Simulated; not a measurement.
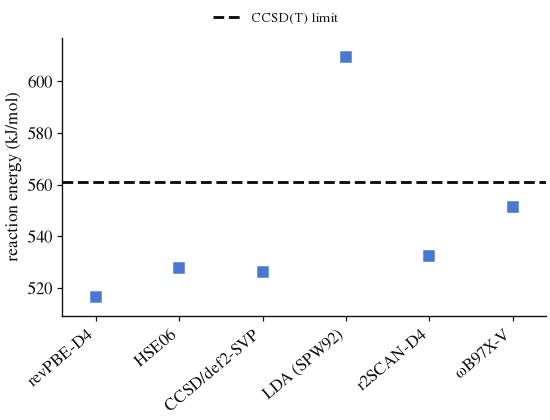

Electronic reaction energy of AlH₃O₃ ([OH][Al]([OH])[OH]) → AlH₂O₂ ([OH][Al][OH]) [doublet] + HO ([OH]) [doublet] (SMILES in brackets) at several levels (functionals in def2-TZVPP unless a basis is named), isolated molecules at PBE0-D4 triple-zeta geometries, minima by their frequencies, no zero-point or thermal terms. The line is frozen-core CCSD(T) at the basis limit (MP2 extrapolated from triple and quadruple zeta, plus CCSD(T) less MP2 in a smaller set). No dispersion term is added to HSE06. The distance of CCSD/def2-SVP to the limit includes basis error. The limit lies 14.4 kJ/mol from CCSD(T)/def2-TZVPP, so the line itself is uncertain by a part of that.

What do zero-point energy and temperature add?

Zero-point change −17.0 kJ/mol; at 298.15 K and 1 bar the CCSD(T) limit plus thermal terms gives an enthalpy of reaction of 549.0 and a free energy of 499.3 kJ/mol (harmonic PBE0-D4 modes, ideal gas).

Give the values.

| level | kJ/mol | less CCSD(T) limit |
| --- | --- | --- |
| revPBE-D4 | 516.5 | −44.6 |
| HSE06 | 527.5 | −33.5 |
| CCSD/def2-SVP | 526.1 | −34.9 |
| LDA (SPW92) | 609.4 | 48.4 |
| r2SCAN-D4 | 532.4 | −28.6 |
| ωB97X-V | 551.4 | −9.6 |
| CCSD(T) limit | 561.0 | 0.0 |
